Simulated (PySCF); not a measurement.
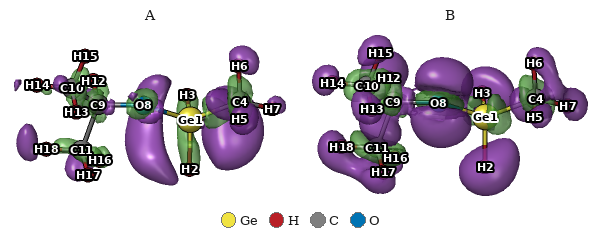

Figure 1: GeH2Me(OiPr) (C$_{4}$H$_{12}$GeO). The two Fukui functions at ±0.015 e/Å³ (purple positive, green negative).

Computed with PySCF, BP86/cc-pVDZ, geometry: GFN2-xTB. No frequency check shows the geometry to be a minimum. GFN2-xTB bond lengths at metals and heavier atoms can be off by up to 0.1 Å and shapes distorted, which carries into these values.

The calculation's input:

```python
import numpy as np
from pyscf import gto, scf, dft
from pyscf.scf import atom_ks, atom_hf
from scipy.linalg import block_diag

def solve(mol, dm0=None, hcore=None):
    mf = (dft.UKS if mol.spin else dft.RKS)(mol, xc='bp86')
    mf.grids.level = 3
    mf = mf.density_fit(auxbasis='def2-universal-jkfit')
    mf.conv_tol, mf.max_cycle = 1e-8, 80
    if hcore is not None:
        mf.get_hcore = lambda *args: hcore
    mf.kernel(dm0)
    if not mf.converged:
        mf = mf.newton().run(mf.mo_coeff, mf.mo_occ, max_cycle=30)
    assert mf.converged, 'SCF not converged'
    return mf

mol = gto.M(atom='''
Ge     1.09546    -0.36763    -0.11018
H      1.12395    -1.54413     0.84615
H      1.20175    -0.93479    -1.51386
C      2.40080     1.02749     0.32046
H      2.21464     1.41082     1.32075
H      2.31342     1.85382    -0.37951
H      3.41748     0.64624     0.28219
O     -0.42593     0.48914     0.04066
C     -1.72111     0.06695    -0.33423
C     -2.67619     1.21480    -0.01827
C     -2.13393    -1.20782     0.39304
H     -1.73846    -0.12504    -1.41807
H     -2.67780     1.40485     1.05207
H     -3.68384     0.96806    -0.34161
H     -2.34839     2.11711    -0.52790
H     -1.46914    -2.02413     0.11201
H     -2.06336    -1.05457     1.46757
H     -3.15512    -1.47575     0.13451
''', basis='cc-pvdz', charge=0, spin=0, verbose=4)
mf = solve(mol)
out = dict(e0=mf.e_tot, dm0=mf.make_rdm1(), c=mf.mo_coeff, occ=mf.mo_occ, eps=mf.mo_energy)
for name, dq, spin in [('cation', 1, 1), ('anion', -1, 1)]:
    ion = mol.copy().set(charge=mol.charge + dq, spin=spin).build()
    mi = solve(ion)
    if spin and dq > 0 and mol.nao < 130:
        c, _, stable, _ = mi.stability(return_status=True)
        if not stable:
            mi = solve(ion, mi.make_rdm1(c, mi.mo_occ))
    print(name, 'vertical energy change / eV', (mi.e_tot - mf.e_tot) * 27.211386)
    out.update({'e_' + name: mi.e_tot, 'dm_' + name: mi.make_rdm1(), 's2_' + name: mi.spin_square()[0], 'eps_' + name: mi.mo_energy, 'occ_' + name: mi.mo_occ})
# spherically averaged free atoms, for the promolecule
atm = atom_ks.get_atm_nrks(mol, xc='bp86')
pro = block_diag(*[(atm[a[0]][2] * atm[a[0]][3]) @ atm[a[0]][2].T for a in mol._atom])
np.savez('result.npz', pro=pro, **out)
```

Run with:

```sh
OMP_NUM_THREADS=1 python input.py
```

The run took 4.6 min on 1 thread of AMD EPYC (Zen 3), with other jobs on the host, peak memory 0.65 GiB.

Partitions, critical points and surface values were worked out afterwards from this run's density.

**Which panel is f⁻ (electron removed) and which f⁺ (electron added)?**

A is f⁺, B is f⁻. f⁻ (Hirshfeld-condensed) is largest on O8 (0.20); the vertical ionisation energy is 9.00 eV (the stability of the cation's solution wasn't checked). f⁺ (Hirshfeld-condensed) is largest on Ge1 (0.24); the vertical electron affinity is −2.34 eV (the stability of the anion's solution wasn't checked; negative, but this basis has no diffuse functions, so it doesn't show that the anion is unbound).

**What chemical potential and hardness follow from the two energies?**

μ = −(I + A)/2 = −3.33 eV and η = I − A = 11.34 eV.
